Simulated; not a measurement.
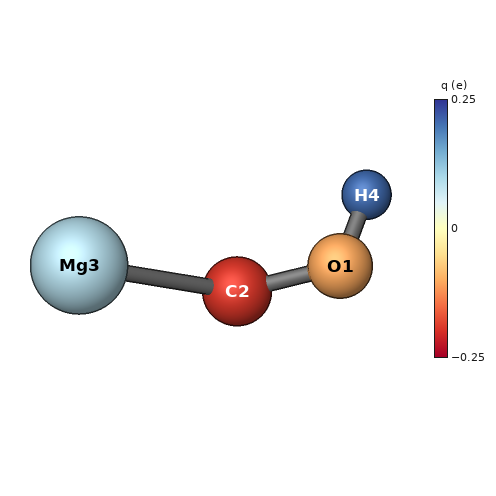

Atoms are coloured by their Mulliken charges. Charge 0, doublet. The geometry was computed by an optimisation with PBE-D4/def2-SVP. No frequency run is at hand to confirm it as a minimum. Method: UKS PBE-D4/def2-SVP.

Give the Mulliken charges atom by atom.

```tsv
atom	value (e)
O1	−0.10
C2	−0.19
Mg3	0.09
H4	0.21
```

The determinant isn't a pure spin state (⟨S²⟩ up to 0.92).

Mulliken values depend strongly on the basis set and can even reverse the polarity of a bond.

The run behind this (4 atoms in its input) took 14 s on 2 threads of Arm Neoverse V2. The host was shared, so the time is rough. The program was a development build.
